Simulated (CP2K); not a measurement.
# PM6 run of PO (Phosphorus monoxide)

What is the vertical doublet–quartet gap of PO (Phosphorus monoxide) at PM6? 

Program for the calculation: CP2K 2026.2.

## (1) The molecule

PO has 2 atoms, charge 0, and is taken as a doublet. As SMILES, `O=[P]`. The coordinates come from a PBE0-D4/def2-TZVP relaxation.

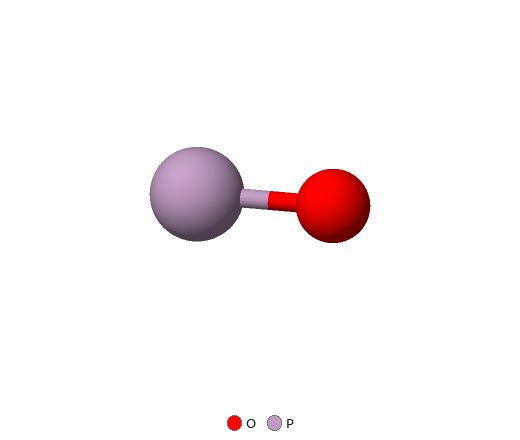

The structure, seen from a chosen angle (oxygen red, phosphorus pink).

## (2) The energy at PM6

File calc.inp:

```
&GLOBAL
   PROJECT calc
   RUN_TYPE ENERGY
   PRINT_LEVEL MEDIUM
&END GLOBAL

&FORCE_EVAL
   METHOD QS
   &DFT
      MULTIPLICITY 2
      SPIN_POLARIZED T
      &QS
         METHOD PM6
         EPS_DEFAULT 1.0E-10
         &SE
            &COULOMB
               CUTOFF [angstrom] 50
               RC_RANGE [angstrom] 0
            &END COULOMB
            &EXCHANGE
               CUTOFF [angstrom] 50
               RC_RANGE [angstrom] 0
            &END EXCHANGE
         &END SE
      &END QS
      &POISSON
         PERIODIC NONE
         POISSON_SOLVER ANALYTIC
      &END POISSON
      &SCF
         SCF_GUESS ATOMIC
         EPS_SCF 1.0E-07
         MAX_SCF 100
         &DIAGONALIZATION
            ALGORITHM STANDARD
         &END DIAGONALIZATION
         &MIXING
            METHOD DIRECT_P_MIXING
            ALPHA 0.4
         &END MIXING
      &END SCF
      &PRINT
         &MOMENTS
            PERIODIC F
            REFERENCE COM
            MAX_MOMENT 1
         &END MOMENTS
         &MO ON
            ENERGIES T
            OCCUPATION_NUMBERS T
            NDIGITS 6
            &EACH
               QS_SCF 0
            &END EACH
            ADD_LAST NUMERIC
         &END MO
         &HIRSHFELD OFF
         &END HIRSHFELD
      &END PRINT
   &END DFT
   &SUBSYS
      &CELL
         ABC 16 16 17.5
         PERIODIC NONE
      &END CELL
      &COORD
         SCALED T
         O    0.50000000   0.50000000   0.45788600
         P    0.50000000   0.50000000   0.54211400
      &END COORD
   &END SUBSYS
&END FORCE_EVAL
```

Command:

```sh
$ OMP_NUM_THREADS=1 cp2k.psmp -i calc.inp -o calc.out
```

The program printed:

```text
CP2K| version string:                                       CP2K version 2026.2
[...]
 GLOBAL| Method name                                                        CP2K
[...]
 GLOBAL| Run type                                                         ENERGY
[...]
                             - Atoms:                                          2
[...]
                             - Spherical basis functions:                     13
[...]
 Number of electrons:                                                          6
[...]
     1 P_Mix/Diag. 0.40E+00    0.0     0.50886323       -14.1355585926 -1.41E+01
[...]
    18 DIIS/Diag.  0.77E-07    0.0     0.00000008       -15.9099039883 -6.02E-13
  *** SCF run converged in    18 steps ***
  Core-core repulsion energy [eV]:                            221.85222826044770
  Core Hamiltonian energy [eV]:                              -720.91774595539255
  Two-electron integral energy [eV]:                          132.27002629470235
  Electronic energy [eV]:                                    -654.78273280804137
  Total energy [eV]:                                         -432.93050454759378
  Atomic reference energy [eV]:                               432.65489857749833
  Heat of formation [kcal/mol]:                                -6.35562515969789
[...]
 SE_DIPOLE| Moment [Debye]          0.00000000       0.00000000      -1.90221913
 SE_DIPOLE| Derivative [a.u.]       0.00000000       0.00000000       0.00000000
 ENERGY| Total FORCE_EVAL ( QS ) energy [hartree]            -15.909903988336989
[...]
```

Run time: 0.28 s. Hardware: 1 thread of Arm Neoverse V1, shared host.

## (3) The quartet, same level

File qs.inp:

```
&GLOBAL
  PROJECT_NAME qs
  RUN_TYPE ENERGY
  PRINT_LEVEL MEDIUM
&END GLOBAL

&FORCE_EVAL
  METHOD QUICKSTEP
  &DFT
    CHARGE 0
    MULTIPLICITY 4
    UKS T
    &QS
      METHOD PM6
      EPS_DEFAULT 1.0E-10
      &SE
        &COULOMB
          CUTOFF [angstrom] 50
          RC_RANGE [angstrom] 0
        &END COULOMB
        &EXCHANGE
          CUTOFF [angstrom] 50
          RC_RANGE [angstrom] 0
        &END EXCHANGE
      &END SE
    &END QS
    &POISSON
      PERIODIC NONE
      POISSON_SOLVER ANALYTIC
    &END POISSON
    &SCF
      SCF_GUESS ATOMIC
      EPS_SCF 1.0E-07
      MAX_SCF 100
      &DIAGONALIZATION
        ALGORITHM STANDARD
      &END DIAGONALIZATION
      &MIXING
        METHOD DIRECT_P_MIXING
        ALPHA 0.4
      &END MIXING
    &END SCF
    &PRINT
      &MOMENTS
        PERIODIC F
        REFERENCE COM
        MAX_MOMENT 1
      &END MOMENTS
      &MO ON
        ENERGIES T
        OCCUPATION_NUMBERS T
        NDIGITS 6
        &EACH
          QS_SCF 0
        &END EACH
        ADD_LAST NUMERIC
      &END MO
      &HIRSHFELD OFF
      &END HIRSHFELD
    &END PRINT
  &END DFT
  &SUBSYS
    &CELL
      ABC [angstrom] 16 16 17.5
      PERIODIC NONE
    &END CELL
    &COORD
      SCALED T
      O    0.50000000   0.50000000   0.45788600
      P    0.50000000   0.50000000   0.54211400
    &END COORD
  &END SUBSYS
&END FORCE_EVAL
```

Command:

```sh
$ OMP_NUM_THREADS=1 cp2k.psmp -i qs.inp > qs.out 2>&1
```

The program printed:

```text
CP2K| version string:                                       CP2K version 2026.2
[...]
 GLOBAL| Method name                                                        CP2K
[...]
 GLOBAL| Run type                                                         ENERGY
[...]
                             - Atoms:                                          2
[...]
                             - Spherical basis functions:                     13
[...]
 Number of electrons:                                                          7
[...]
     1 P_Mix/Diag. 0.40E+00    0.0     0.50886323       -14.1355585926 -1.41E+01
[...]
    18 DIIS/Diag.  0.57E-07    0.0     0.00000009       -15.7799687026 -1.95E-14
  *** SCF run converged in    18 steps ***
  Core-core repulsion energy [eV]:                            221.85222826044770
  Core Hamiltonian energy [eV]:                              -712.81486073960286
  Two-electron integral energy [eV]:                          123.13569373477846
  Electronic energy [eV]:                                    -651.24701387221364
  Total energy [eV]:                                         -429.39478561176594
  Atomic reference energy [eV]:                               432.65489857749833
  Heat of formation [kcal/mol]:                                75.17999694016258
[...]
 SE_DIPOLE| Moment [Debye]          0.00000000       0.00000000      -2.76698454
 SE_DIPOLE| Derivative [a.u.]       0.00000000       0.00000000       0.00000000
 ENERGY| Total FORCE_EVAL ( QS ) energy [hartree]            -15.779968702632072
[...]
```

Run time: 0.28 s. Hardware: 1 thread of Arm Neoverse V1, shared host.

## (4) What came out

Level: PM6.

| quantity | value |
| --- | --- |
| doublet: total energy | -15.90990 Eh |
| doublet: dipole moment | 1.90 D |
| doublet: HOMO energy (highest over α and β) | -8.07 eV |
| doublet: heat of formation | -6.4 kcal/mol |
| quartet: total energy | -15.77997 Eh |
| quartet: dipole moment | 2.77 D |
| quartet: HOMO energy (highest over α and β) | -8.58 eV |
| quartet: heat of formation | 75.2 kcal/mol |
| vertical energy of the quartet above the doublet | 3.536 eV |

What this shows: At this shape the quartet lies 3.54 eV (82 kcal/mol) above the doublet.
